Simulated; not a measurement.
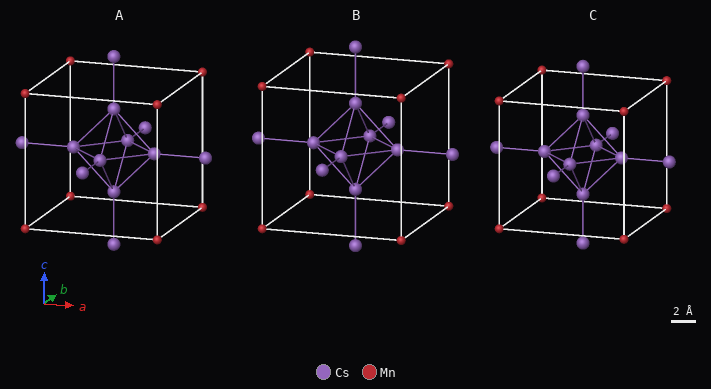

3 geometries from one relaxation of a crystal of Cs₆Mn (a generated structure, set up in Pm-3m), in shuffled order. Style: ball-and-stick. Shown: the cell of the calculation, slightly off an axis.

Theory: DFT PBE, scalar-relativistic, plane waves, PAW. (plane-wave cutoff 420 eV; k-point mesh 4 × 4 × 4; occupations gaussian; smearing width 0.1 eV; collinear spin; cell and atoms relaxed; force threshold 0.01 eV/Å; at most 80 steps)

> Put them in the order of the run, from the start to the converged end.

C, A, B. They are steps 0, 2, 5, at +60.2 meV per atom, +16.1 meV per atom relative to the last. The largest moves relative to the cell, 0.081 Å, are those of Cs atoms. Mn stays in place. The volume changes by +38.1 %, with a = b = c 11.035 → 12.287 Å (+11.3 %). Some distances before and after: Cs–Cs 4.224 → 4.865 Å, Cs–Cs 4.816 → 5.249 Å. The space group stays Pm-3m (No. 221). Over 4 accepted moves (5 points after the start) the energy falls by 60.2 meV per atom. Largest force component: 0.00045 eV/Å at the start, 0.00081 eV/Å at the end. The pressure goes from 0.30 to 0.02 GPa. The SCF was repeated once at an unchanged geometry on a basis and grid sized afresh for the cell, which shifted the energy by 3.0 meV per atom at most. The run took 5.9 min on 1 thread of AMD EPYC 9R45 96-Core Processor (Zen 5), with other jobs on the host, peak memory 2.2 GiB.
